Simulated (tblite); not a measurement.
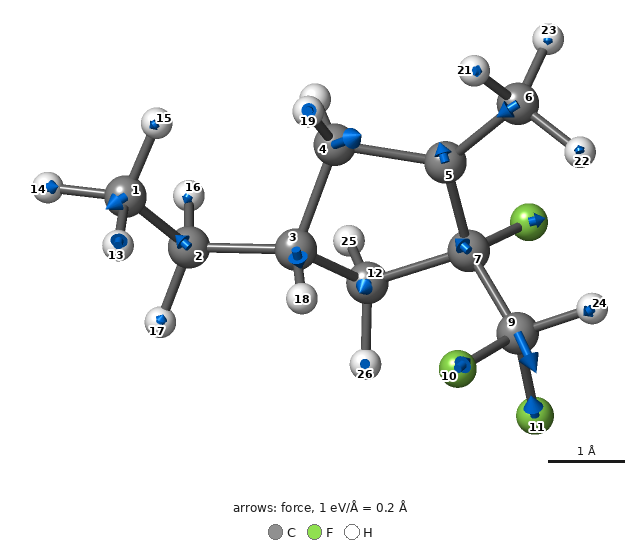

Starting geometry of C₉H₁₄F₃ (charge +1) with the computed forces as blue arrows. The picture is a ball-and-stick view, seen at a tilt.

Level of theory: tblite, GFN2-xTB geometry optimisation, gas phase. 

> What follows when this structure is relaxed?

It isn't relaxed: the largest force vector, on a C atom, is 3.41 eV/Å. The final displacements have little in common with the starting forces (cosine between the two patterns 0.29). Over 225 geometry steps the energy falls by 28.5 kcal/mol. An F atom moves most after the best rigid fit: 2.22 Å. By element the largest moves are F 2.22 Å, H 1.64 Å, C 0.59 Å. Near-neighbour distances that change, for instance: C–C 1.491 → 1.571 Å, C–C 1.481 → 1.431 Å, C–H 1.136 → 1.087 Å, C–F 1.390 → 1.342 Å. Among the angles between lasting bonds that change: H–C–H 113.2° → 102.4°, H–C–H 110.2° → 100.8°, C–C–H 106.5° → 114.2°. Among other motions, torsion angles change about C–C by about 110°, C–C by about 35°, C–C by about 30°.

Time and hardware: the GFN2-xTB geometry optimisation behind this (26 atoms in its input) took 2.2 s of wall time on 2 threads of Intel Xeon Platinum 8488C, with a peak memory of 0.18 GiB. The host was shared with other jobs.
